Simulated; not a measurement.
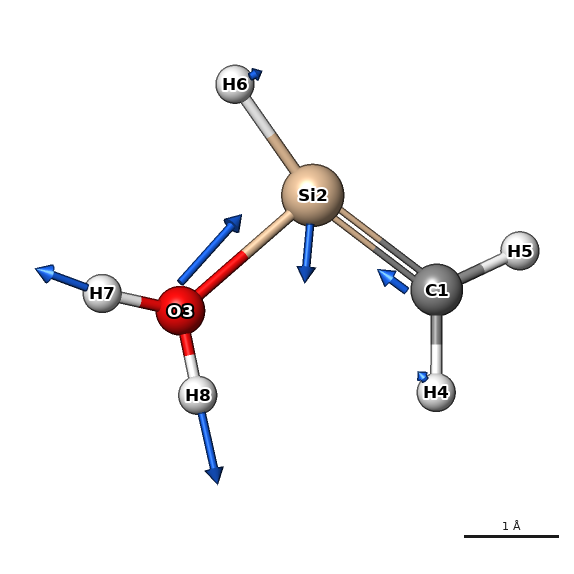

Arrows show the forces on the atoms, 0.3 Å of arrow for 1 eV/Å; forces under a tenth of the largest aren't drawn. State: charge +1, singlet. Level of theory: r2SCAN-D4/def2-TZVPP.

Question: On which atom is the force largest, and how large is it?

Answer: On O3: 3.53 eV/Å.

List the force components in the frame of the picture (x right, y up, z towards the viewer), in eV/Å.

```tsv
atom	Fx	Fy	Fz
C1	−1.07	0.79	0.19
Si2	−0.19	−2.14	0.10
O3	2.20	2.44	−1.28
H4	−0.27	0.31	0.16
H5	0.17	0.28	0.03
H6	0.44	0.22	−0.15
H7	−1.86	0.69	0.82
H8	0.58	−2.59	0.13
```

Cost: the r2SCAN-D4/def2-TZVPP run behind this (8 atoms in its input) took 2.1 s of wall time on 4 threads (processor not recorded). The program was a development build.
